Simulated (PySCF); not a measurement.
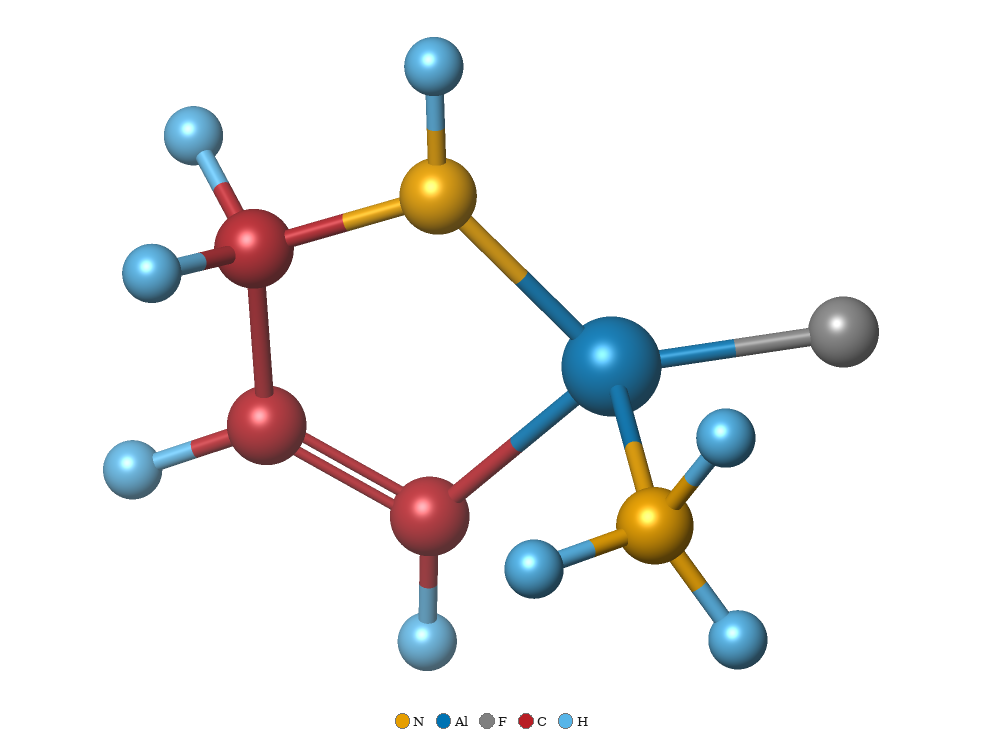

The geometry was computed by an optimisation with GFN2-xTB. No frequency run is at hand to confirm it as a minimum. Method: PBE0/def2-SVPD, gas phase (PySCF 2.14.0). Excitations: vertical, linear response.

What is the mean static polarisability?

74.8 bohr³.

Give the lowest vertical singlet excitation at this level.

4.74 eV.

Give the dipole moment at this level.

4.63 D.

Give the HOMO–LUMO gap at this level.

5.71 eV.

The geometry is semi-empirical. Around Al such bond lengths and angles can be off by a tenth of an ångström or more and by several degrees, and values that hang on the shape move with them.

Time and hardware: the TDDFT PBE0/def2-SVPD run behind this (15 atoms in its input) took 49 s of wall time on one thread of Arm Neoverse V1, with a peak memory of 0.84 GiB. The host was shared with other jobs, which can slow a run.
